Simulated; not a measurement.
# States layer by layer in two layers of Cr₂CO₂ MXene

The density of states of two layers of Cr₂CO₂ MXene, projected onto the atoms of each layer (PBE-D3(BJ), 24 × 24 k-points in the plane). Symbols along the top name the layers, the dashed line is the Fermi level. The brightest or darkest 1 % of values share one colour.

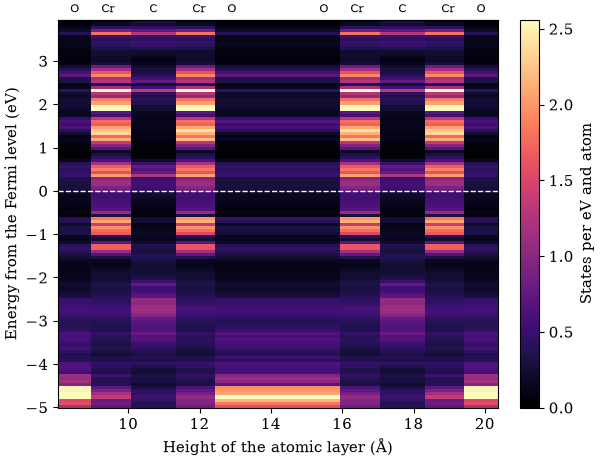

Within 1 eV of the Fermi level the Cr layers at 9.4, 12.0, 16.4 and 19.0 Å have the most states, 1.08 per eV and atom, and the O layers at 8.5, 12.9, 15.5 and 19.9 Å the fewest, 0.23. The sheet is a model: the run doesn't tell whether it can be made.

Values given without a source come from calculations.

The run (SCF and DOS, PBE-D3(BJ), spin-polarised, Cr2CO2, 10 atoms, k-mesh 24×24×1, cutoff 420 eV) took 1.9 min on 4 threads of Arm Neoverse V2, shared host.
